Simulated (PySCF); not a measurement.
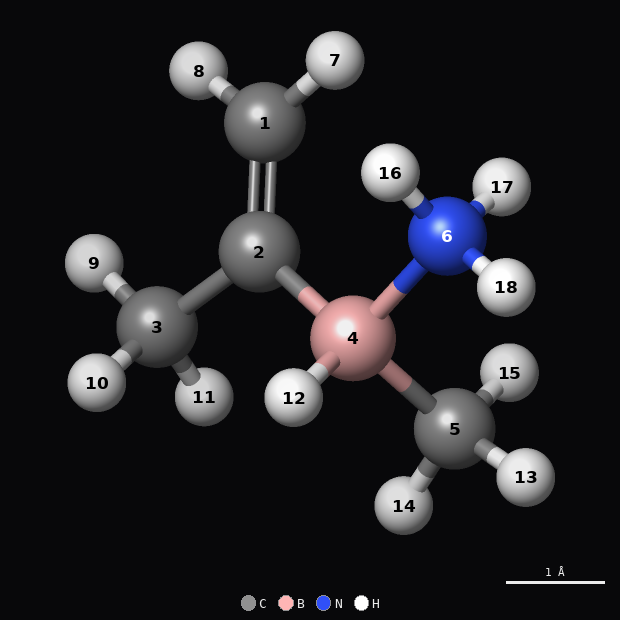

The geometry was computed by an optimisation with GFN2-xTB. No frequency run is at hand to confirm it as a minimum.

Give the bond lengths. Leave out bonds to hydrogen.

| bond | length (Å) | order |
| --- | --- | --- |
| C1–C2 | 1.328 | double |
| C2–C3 | 1.504 | single |
| C2–B4 | 1.608 | single |
| B4–C5 | 1.627 | single |
| B4–N6 | 1.649 | single |

Timing: the TDDFT wB97X-D/def2-SVPD run behind this (18 atoms in its input) took 35 s of wall time on one thread (processor not recorded).
